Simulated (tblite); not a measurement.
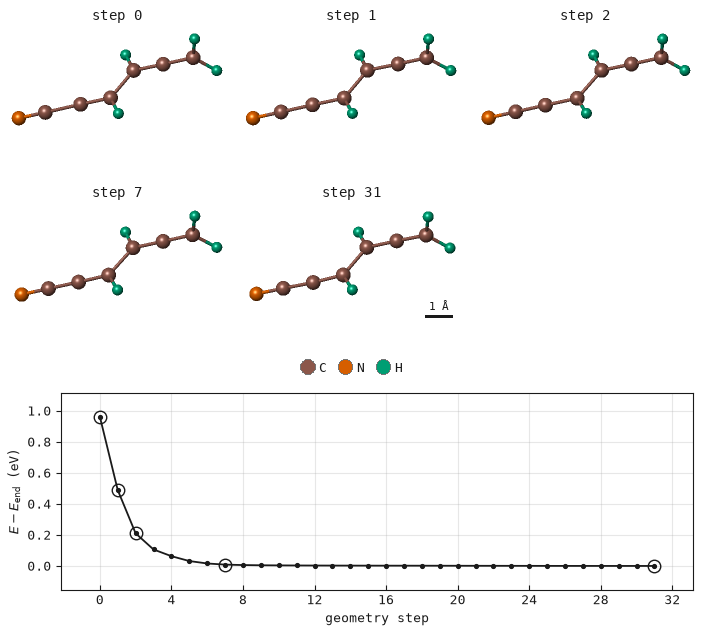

Frames of a relaxation of C$_{6}$H$_{4}$N (multiplicity 2), marked on the history of the run. Style: ball-and-stick. Shown from a free direction.

Method: tblite, GFN2-xTB geometry optimisation, gas phase. 

What happens along the run?

The largest move after the best rigid fit is that of a C atom, 0.17 Å. Largest moves by element: C 0.17 Å, N 0.16 Å, H 0.05 Å. Some distances before and after: C–C 1.547 → 1.315 Å, C–C 1.284 → 1.308 Å, C–C 1.313 → 1.291 Å, C–C 1.438 → 1.454 Å. Among the angles between lasting bonds that change: C–C–H 118.3° → 115.4°, C–C–C 178.9° → 176.1°, H–C–H 118.9° → 116.3°. After 31 geometry steps the energy has fallen by 0.962 eV. Cost: 0.13 s on 1 thread of Arm Neoverse V1, on a shared host. From step 0 to 1: a C atom moves most (0.09 Å), energy −0.473 eV. From step 1 to 2: the N atom moves most (0.07 Å), energy −0.279 eV. From step 2 to 7: an H atom moves most (0.05 Å), energy −0.201 eV. From step 7 to 31: an H atom moves most (0.05 Å), energy −0.009 eV.

| step | E − E(0), eV |
| --- | --- |
| 0 | 0.0000 |
| 1 | -0.4735 |
| 2 | -0.7523 |
| 3 | -0.8562 |
| 4 | -0.8994 |
| 5 | -0.9307 |
| 6 | -0.9465 |
| 7 | -0.9538 |
| 8 | -0.9566 |
| 9 | -0.9581 |
| 10 | -0.9588 |
| 11 | -0.9594 |
| 12 | -0.9597 |
| 13 | -0.9600 |
| 14 | -0.9602 |
| 16 | -0.9606 |
| 17 | -0.9607 |
| 18 | -0.9608 |
| 19 | -0.9610 |
| 20 | -0.9612 |
| 21 | -0.9614 |
| 22 | -0.9616 |
| 23 | -0.9617 |
| 24 | -0.9619 |
| 25 | -0.9620 |
| 27 | -0.9622 |
| 28 | -0.9623 |
| 29 | -0.9623 |
| 30 | -0.9624 |
| 31 | -0.9624 |
